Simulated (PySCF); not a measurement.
The calculation's input:

```
{"job": {"kind": "nmr", "xc": "PBE0", "basis": "pcSseg-1"}, "charge": 0, "multiplicity": 1}
C      1.433605     0.051793    -0.231330
C      0.055646    -0.085381     0.487298
C     -1.096832    -0.334123    -0.480612
P     -1.146018     1.307576     0.264309
H      1.744588    -0.876536    -0.660745
H      2.267742     0.206021     0.495250
H      1.389712     0.846981    -1.014004
H      0.059157    -0.653154     1.389719
H     -0.817843    -0.519718    -1.561723
H     -1.717381    -1.104361    -0.097316
H     -1.953414     0.757204     1.329977
```

Command:

```sh
OMP_NUM_THREADS=1 python probes_run.py task.json out
```

Geometry: GFN2-xTB, normal-mode sample at 300 K.

Theory: PBE0/pcSseg-1, SCF density, gas phase, non-relativistic in PySCF.

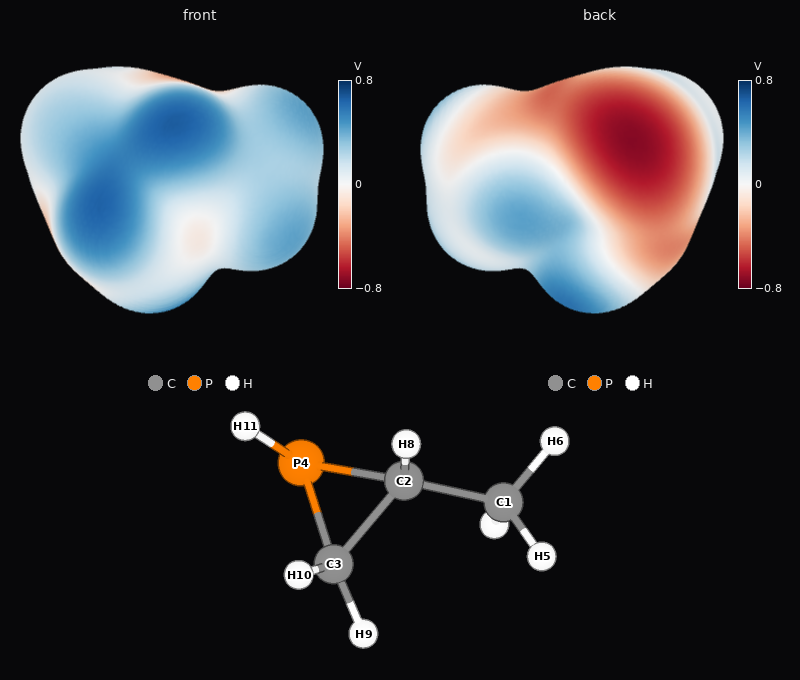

C3H7P. The electrostatic potential painted on the density surface at 0.001 e/bohr³, seen from the front and from behind; the colour scale runs from red (negative) to blue (positive). The bare structure is drawn below in the same view.

> Where is the surface potential most negative and most positive?

The most negative region (about −0.7 V) lies over P4, the most positive (about +0.6 V) over H8 and H10.

> What dipole moment does the calculation give?

Its dipole moment is 1.36 D.

Timing: the PBE0/pcSseg-1 NMR shielding run behind this (11 atoms in its input) took 9.4 s of wall time on one thread of Arm Neoverse V1, with a peak memory of 0.5 GiB. The host was shared, so the time is rough.
